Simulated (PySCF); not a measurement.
# La2S: relaxation and vibrations of the singlet

The task is one start of a wider search on La2S: the singlet, built as linear. It is relaxed, tested by its Hessian and followed downhill if it is a saddle.

Method: PBE0, basis S def2-TZVP, La def2-TZVP with ECP46, scalar-relativistic core potentials, no spin–orbit coupling, density fitting; program: PySCF 2.14.0.

### Step 1. The starting structure

3 atoms, charge 0, spin multiplicity 1.

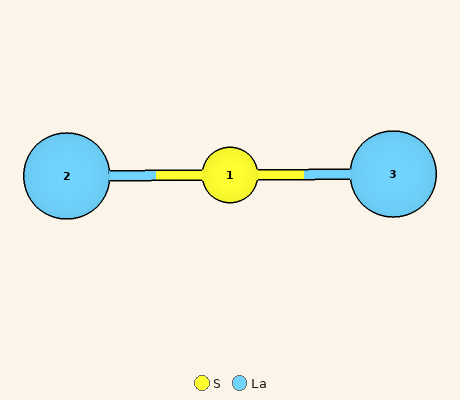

As it starts; sulfur yellow, lanthanum blue; atoms are numbered from 1 in the order of the file.

Z-matrix (Å, degrees; charge 0 multiplicity 1):
```
S
La 1 2.8300
La 1 2.8300 2 180.00
```

### Step 2. Linear start, singlet: relaxation

One driver script runs all steps and calls PySCF; scf.py shows how it sets up the SCF of each step. The optimiser is the driver's own. Before each start the driver seeks the lowest SCF state from one or more starting densities and follows internal instabilities, so scf.py alone need not reach the same state.

The program finds D∞h symmetry in the start, which this walk keeps. Threshold on the gradient: 0.0003 Eh/bohr, with a further test on the energy change.

scf.py

```python
from pyscf import gto, scf, dft
mol = gto.M(atom='''
S      0.000000     0.000000     0.000000
La     0.000000     0.000000     2.830000
La     0.000000     0.000000    -2.830000''',
    basis={'S': 'def2-TZVP', 'La': 'def2-TZVP'},
    ecp={'La': 'def2-TZVP'},
    charge=0, spin=0)
mf = dft.RKS(mol, xc='PBE0')
mf.grids.atom_grid = (50, 194)
aux = {'S': 'def2-universal-JKFIT', 'La': 'def2-universal-JKFIT'}
mf = mf.density_fit(auxbasis=aux)
mf.kernel()
```

The optimiser's trace:

| step | energy (Eh) | change (kJ/mol) | largest symmetric gradient (Eh/bohr) |
| --- | --- | --- | --- |
| 0 | -461.164466 | 0.00 | 0.03750 |
| 1 | -461.176093 | -30.53 | 0.02730 |
| 2 | -461.184300 | -52.07 | 0.00857 |
| 3 | -461.184792 | -53.37 | 0.00237 |
| 4 | -461.184839 | -53.49 | 0.00015 |
| 5 | -461.184839 | -53.49 | 0.00000 |

The walk needed 11 s of wall time on 4 threads, shared host.

Geometry (Å) and forces (eV/Å) at some steps:

```
step 0
S    0.000   0.000   0.000   0.000   0.000   0.000
La   0.000   0.000   2.830   0.000   0.000  -1.928
La   0.000   0.000  -2.830   0.000   0.000   1.928
step 1
S    0.000   0.000   0.000   0.000   0.000   0.000
La   0.000   0.000   2.736   0.000   0.000  -1.404
La   0.000   0.000  -2.736   0.000   0.000   1.404
step 3
S    0.000   0.000   0.000   0.000   0.000   0.000
La   0.000   0.000   2.592   0.000   0.000  -0.122
La   0.000   0.000  -2.592   0.000   0.000   0.122
step 5
S    0.000   0.000   0.000   0.000   0.000   0.000
La   0.000   0.000   2.582   0.000   0.000   0.000
La   0.000   0.000  -2.582   0.000   0.000   0.000
```

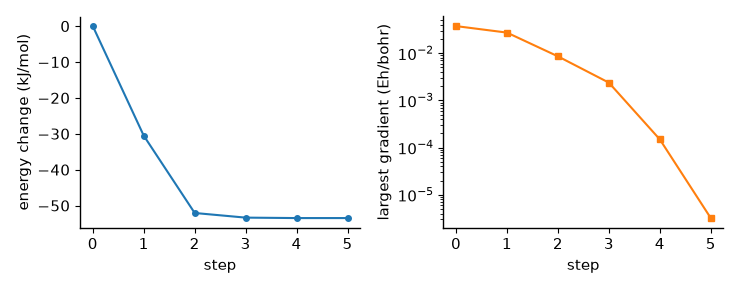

Energy and largest gradient along the walk.

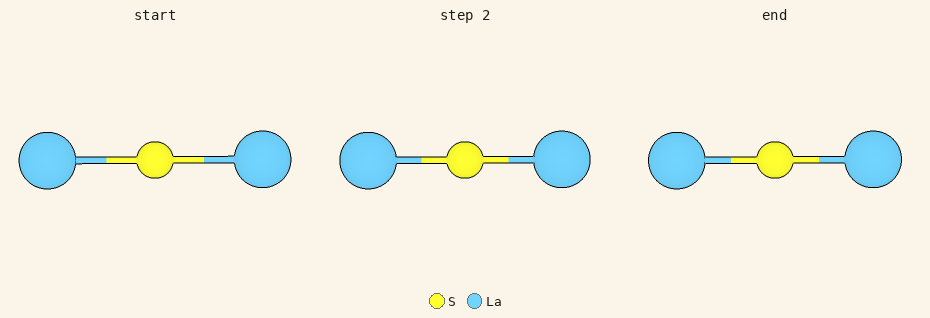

Start and end of the relaxation, with a step between.

End point (D∞h, 5 steps, 53.5 kJ/mol gained): S–La 2.582 Å (×2); La–S–La 180.0°.

### Step 3. Frequencies

On the finer grid the gradient is checked again; gradients at displacements of ±0.01 bohr then give force constants and infrared intensities.

Edit scf.py of step 2 so:

```diff
@@ -3,3 +3,3 @@
-S      0.000000     0.000000     0.000000
-La     0.000000     0.000000     2.830000
-La     0.000000     0.000000    -2.830000''',
+S      0.000000    -0.000000     0.000000
+La     0.000000     0.000000     2.582131
+La    -0.000000    -0.000000    -2.582131''',
@@ -10 +10 @@
-mf.grids.atom_grid = (50, 194)
+mf.grids.atom_grid = (75, 302)
```

This SCF starts from the last density.

SCF at the final geometry:

```text
init E= -461.184897563797
  HOMO = -0.144354006013485  LUMO = -0.0820094246982871  gap/eV = 1.69648
cycle= 1 E= -461.184897563798  delta_E= -6.82e-13  |g|= 7.91e-07  |ddm|= 5.3e-06
  HOMO = -0.144354096722036  LUMO = -0.0820095395982658  gap/eV = 1.69648
Extra cycle  E= -461.184897563797  delta_E= 9.09e-13  |g|= 1.3e-06  |ddm|= 4.69e-06
converged SCF energy = -461.184897563797
```

The whole step took 14 s.

Geometry: D∞h; S–La 2.582 Å (×2); La–S–La 180.0°.

Modes, for the most abundant isotopes:

| symmetry | ω (cm⁻¹) | IR (km/mol) | μ (u) |
| --- | --- | --- | --- |
| πu | 46i | 7.2 | 34.73 |
| σg+ | 153 | 0.0 | 138.91 |
| σu+ | 422 | 298 | 34.73 |

2 modes are imaginary, the largest at 46i cm⁻¹: a saddle point, not a minimum.

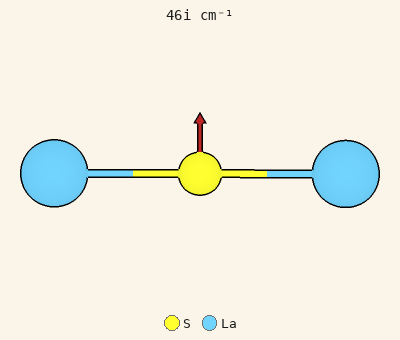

The imaginary mode, as arrows.

Constants and moments:

```yaml
Dipole_moment: 0.00 D
Highest_occupied_level: -3.93 eV
Lowest_empty_level: -2.23 eV
Rotational_constants: 0.009101 cm⁻¹
Zero-point_energy_real_modes: 3.4 kJ/mol
Principal_polarisabilities: 374.5, 374.5, 589.0 bohr³
Principal_traceless_quadrupole_moments_about_the_centre_of_mass: -13.61, -13.61, 27.23 D Å
```

Populations by atom (charges in e):

```tsv
atom	Mulliken	Löwdin	polar tensor	Mayer order to S1
S1	-0.59	-0.04	-1.20	–
La2,3	0.30	0.02	0.60	1.13
```

Mulliken populations on S1: s 5.88, p 10.67, d 0.03, f 0.01.

### Step 4. Following the imaginary mode

The atoms are moved a little along the softest imaginary mode and relaxed again.

The program finds C2v symmetry in the start, which this walk keeps.

Edit scf.py of step 3 so:

```diff
@@ -3,3 +3,3 @@
-S      0.000000    -0.000000     0.000000
-La     0.000000     0.000000     2.582131
-La    -0.000000    -0.000000    -2.582131''',
+S      0.007709    -0.249881    -0.000000
+La    -0.000887     0.028758     2.582131
+La    -0.000887     0.028758    -2.582131''',
@@ -10 +10 @@
-mf.grids.atom_grid = (75, 302)
+mf.grids.atom_grid = (50, 194)
```

The optimiser's trace:

| step | energy (Eh) | change (kJ/mol) | largest symmetric gradient (Eh/bohr) |
| --- | --- | --- | --- |
| 0 | -461.185052 | 0.00 | 0.00364 |
| 1 | -461.185146 | -0.25 | 0.00215 |
| 2 | -461.185256 | -0.54 | 0.00149 |
| 3 | -461.185326 | -0.72 | 0.00191 |
| 4 | -461.187455 | -6.31 | 0.00505 |
| 5 | -461.189369 | -11.33 | 0.01105 |
| 6 | -461.189618 | -11.99 | 0.00890 |
| 7 | -461.190628 | -14.64 | 0.00511 |
| 8 | -461.193604 | -22.45 | 0.00342 |
| 9 | -461.194665 | -25.24 | 0.00200 |
| 10 | -461.194994 | -26.10 | 0.00266 |
| 11 | -461.195030 | -26.20 | 0.00043 |
| 12 | -461.195038 | -26.22 | 0.00009 |
| 13 | -461.195039 | -26.22 | 0.00002 |

The walk took 28 s.

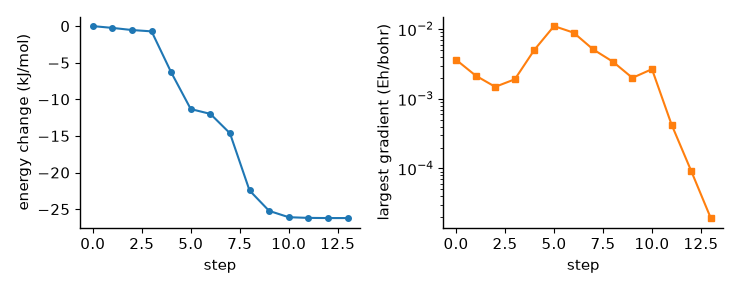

Energy and largest gradient along the walk.

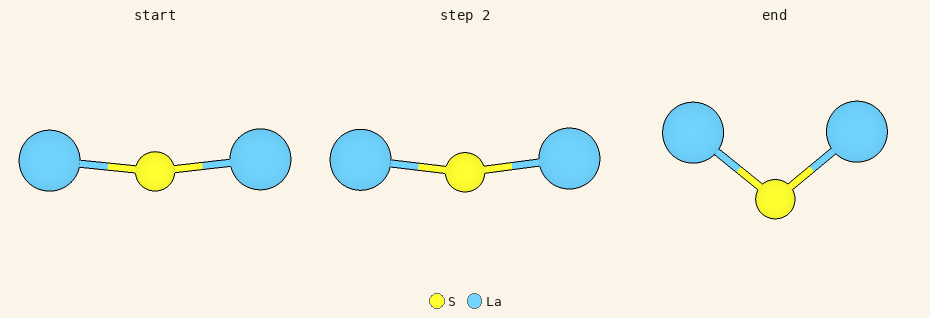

Start and end of the relaxation, with a step between.

End point (C2v, 13 steps, 26.2 kJ/mol gained): S–La 2.593 Å (×2); La–S–La 101.4°.

### Step 5. Frequencies

As before: finer grid, then central differences.

Edit scf.py of step 4 so:

```diff
@@ -3,3 +3,3 @@
-S      0.007709    -0.249881    -0.000000
-La    -0.000887     0.028758     2.582131
-La    -0.000887     0.028758    -2.582131''',
+S      0.044847    -1.453683    -0.000000
+La    -0.004943     0.160210     2.024665
+La    -0.004943     0.160210    -2.024665''',
@@ -10 +10 @@
-mf.grids.atom_grid = (50, 194)
+mf.grids.atom_grid = (75, 302)
```

Log of the central SCF (cycles and frontier levels):

```text
init E= -461.195035665292
  HOMO = -0.129178219572012  LUMO = -0.0851325508454383  gap/eV = 1.19854
cycle= 1 E= -461.195035665137  delta_E= 1.55e-10  |g|= 2.78e-05  |ddm|= 0.000116
  HOMO = -0.129179890273861  LUMO = -0.0851354166294275  gap/eV = 1.19851
cycle= 2 E= -461.195035664005  delta_E= 1.13e-09  |g|= 5.63e-05  |ddm|= 0.000227
  HOMO = -0.12917904454298  LUMO = -0.0851341311258664  gap/eV = 1.19852
cycle= 3 E= -461.195035665536  delta_E= -1.53e-09  |g|= 3.92e-06  |ddm|= 0.000158
  HOMO = -0.129178868893561  LUMO = -0.0851339307691185  gap/eV = 1.19852
cycle= 4 E= -461.195035665549  delta_E= -1.27e-11  |g|= 1.56e-06  |ddm|= 1.39e-05
  HOMO = -0.129178939151501  LUMO = -0.0851341791258216  gap/eV = 1.19852
Extra cycle  E= -461.195035665561  delta_E= -1.22e-11  |g|= 2.04e-06  |ddm|= 1.78e-05
converged SCF energy = -461.195035665561
```

The whole step took 29 s.

Geometry: C2v; S–La 2.590 Å (×2); La–S–La 102.9°.

Harmonic modes (main isotopes):

```tsv
symmetry	ω (cm⁻¹)	IR (km/mol)
a1	62	1.1
b2	272	159
a1	303	5.7
```

All wavenumbers are real: a minimum.

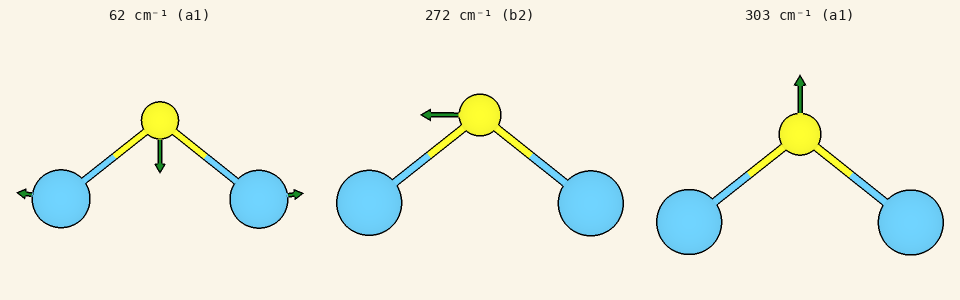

Displacements of 3 of the modes, as arrows (one member where a mode is degenerate).

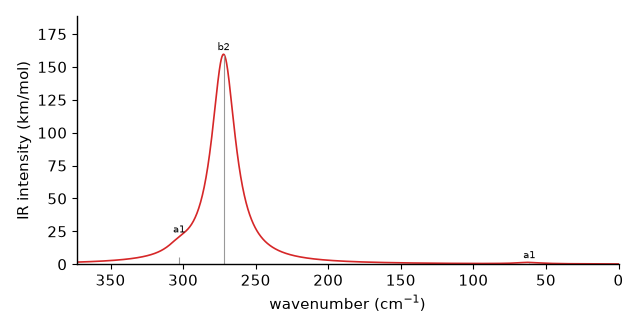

The harmonic infrared spectrum (widths in cm⁻¹). Lines are broadened to a width of 20 cm⁻¹ (Lorentzian).

Properties at this point:

- Dipole moment: 3.21 D
- Highest occupied level: -3.52 eV
- Lowest empty level: -2.32 eV
- Rotational constants: 0.2255, 0.0148, 0.01389 cm⁻¹
- Zero-point energy: 3.8 kJ/mol
- Principal polarisabilities: 328.4, 356.6, 848.7 bohr³
- Principal traceless quadrupole moments about the centre of mass: -8.26, -7.20, 15.46 D Å
- Entropy at 298.15 K and 1 bar: 330.8 J/(mol K)
- Heat capacity Cp at 298.15 K: 55.7 J/(mol K)
- Enthalpy at 298.15 K above 0 K: 14.34 kJ/mol
- Rotational symmetry number: 2

Populations by atom (charges in e):

```csv
atom,Mulliken,Löwdin,polar tensor,Mayer order to S1
S1,-0.55,0.00,0.41,–
"La2,3",0.27,0.00,-0.20,1.16
```

Mulliken populations on S1: s 5.89, p 10.60, d 0.05, f 0.00.

### Step 6. Would spin polarisation lower it?

At the lowest minimum the closed shell is tested against spin polarisation, on the (50, 194) grid. It is unstable: an open-shell solution lies lower. That solution was not followed to a minimum here.

### Step 7. The points found, side by side

| spin | group | bonds | imaginary modes (cm⁻¹) | ΔE (kJ/mol) | with zero-point energy |
| --- | --- | --- | --- | --- | --- |
| singlet | C2v | S–La 2.590 Å (×2) | none | 0.0 | 0.0 |
| singlet | D∞h | S–La 2.582 Å (×2) | 46i, 46i | 26.6 | – |

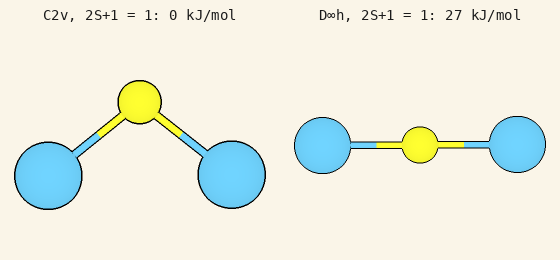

The points, lowest first (sulfur yellow, lanthanum blue).

### Step 8. Results

| quantity | value |
| --- | --- |
| minimum | singlet, C2v (closed shell, unstable towards spin polarisation) |
| geometry | S–La 2.590 Å (×2); La–S–La 102.9° |
| wavenumbers (cm⁻¹) | 62 (a1), 272 (b2), 303 (a1) |
| dipole moment | 3.21 D |
| highest occupied, lowest empty level | -3.52, -2.32 eV |
| polar-tensor charge of S1 | +0.41 e |
| zero-point energy | 3.8 kJ/mol |

The linear start (D∞h) ends in a minimum of C2v symmetry, after a stop at a second-order saddle point 26.6 kJ/mol higher, from which it was pushed off along an imaginary mode. In the infrared the band at 272 cm⁻¹ (b2) leads. Other starts or spin states, not run here, may lie lower. Modes under about 90 cm⁻¹ are uncertain by tens of cm⁻¹. The small gap makes a closed-shell description doubtful. The closed shell proved unstable towards spin polarisation, so a lower open-shell solution exists. Spin–orbit coupling is left out.

The search up to here needed 89 s of wall time on 4 threads, shared host.
